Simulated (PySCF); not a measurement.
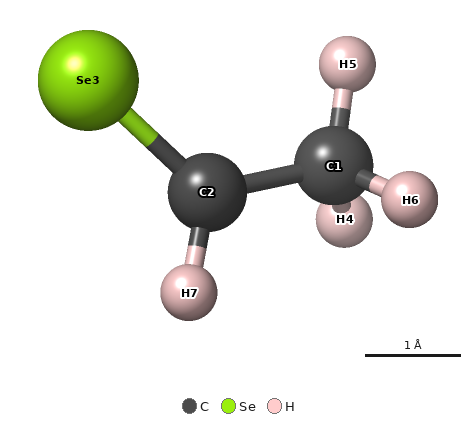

The structure as given in the input (ball-and-stick view, seen at a tilt; atoms are numbered from 1 in the order of the input). Bond lengths as drawn: C–C 1.49 Å, C–H 1.09 to 1.10 Å and C–Se 1.76 Å.

**Run report: C$_{2}$H$_{4}$Se, frequency calculation**

- system: C$_{2}$H$_{4}$Se (ethaneselenal)
- method: B3LYP/pcSseg-1 displacements along normal modes, gas phase (PySCF 2.14.0)

The input sets isotopic masses.

Input
```
{"job": {"xc": "B3LYP", "basis": "pcSseg-1", "grid": 2, "temperatures": [100, 700], "kind": "vib", "mass_numbers": [12, 12, 80, 1, 1, 1, 2]}, "charge": 0, "multiplicity": 1}
C     -0.681098    -0.076672     0.043349
C      0.778563     0.196522    -0.058412
Se     2.039771    -0.965782    -0.466616
H     -1.233343     0.571822    -0.653416
H     -0.920903    -1.121586    -0.167340
H     -1.042462     0.184891     1.049317
H      1.072808     1.230423     0.144807
```

The first line tells a small driver script what to run in PySCF; the rest is the geometry in Å.

Launch command:
```bash
OMP_NUM_THREADS=1 python <driver script> task.json out
```

Output
```
mode    cm-1    km/mol   phi_rrr   E(+)/cm-1  E(-)/cm-1
  1    167.51     1.19     -15.3      66.37      65.86
  2    341.73     1.09      29.6      63.08      60.38
  3    626.59    15.33      -0.4     114.29     114.53
  4    722.62     0.23     -95.6     126.96     133.44
  5    837.18     5.48      12.3     151.68     150.72
  6    993.44     0.59       0.7     179.31     179.19
  7   1106.02     0.75    -145.6     193.97     204.77
  8   1213.85    87.98      25.9     219.43     217.77
  9   1377.56    13.28      91.0     251.51     244.94
 10   1457.03    11.58      12.7     262.78     261.88
 11   1460.66    13.69      23.4     263.75     262.12
 12   2278.87     6.71    1252.4     458.19     368.31
 13   2992.01     5.14   -1165.0     498.78     582.57
 14   3039.33     5.36      -7.3     549.80     550.34
 15   3123.54     3.96   -1627.1     508.54     625.22
```

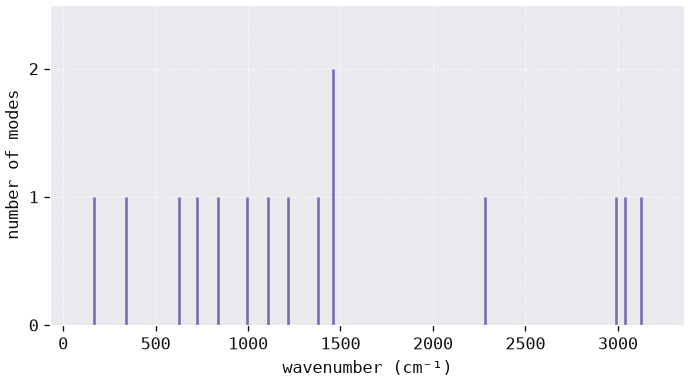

Harmonic vibrational wavenumbers from the force constants; neighbouring modes closer than 13 cm⁻¹ are counted in one stick. 15 modes from 168 to 3124 cm⁻¹, none imaginary.

Summary

- outcome: converged
- wavenumbers, lowest and highest: 168 and 3124 cm⁻¹
- hardware: 1 CPU thread, shared host
- wall time: 2.1 min
- peak memory: 0.52 GiB

Hardware used: one thread of Intel Xeon 6975P-C. The machine was shared with other jobs.
